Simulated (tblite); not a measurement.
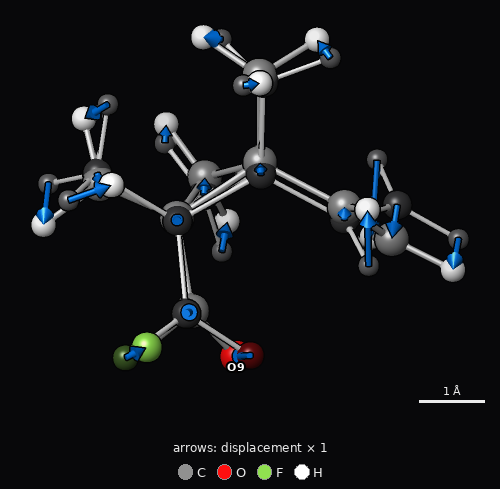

A relaxation of C$_{8}$H$_{11}$FO. The starting structure is drawn faded, the final one solid; blue arrows show the displacements, at their true length. The two geometries are superimposed by the best rigid fit.

Style: ball-and-stick. Shown at a tilt.

All numbers below come from GFN2-xTB geometry optimisation, gas phase (tblite). 

Q: Which element moves most?

A: Hydrogen: up to 1.20 Å, against 0.84 Å for oxygen.

Q: What happened in the run?

A: Over 127 geometry steps the energy falls by 78.9 kJ/mol. The atom that moves furthest after the best rigid fit is an H atom (1.20 Å). By element the largest moves are H 1.20 Å, O 0.84 Å, C 0.58 Å, F 0.40 Å. Among the contacts that change: C–C 1.495 → 1.550 Å, C–O 1.236 → 1.185 Å, C–H 1.117 → 1.079 Å, C–C 1.353 → 1.320 Å. Among the angles between lasting bonds that change: C–C–F 123.5° → 111.7°, C–C–C 110.7° → 121.2°, C–C–H 123.7° → 113.9°. Groups turn about C–C by about 45°, C–C by about 40°, C–C by about 20°.
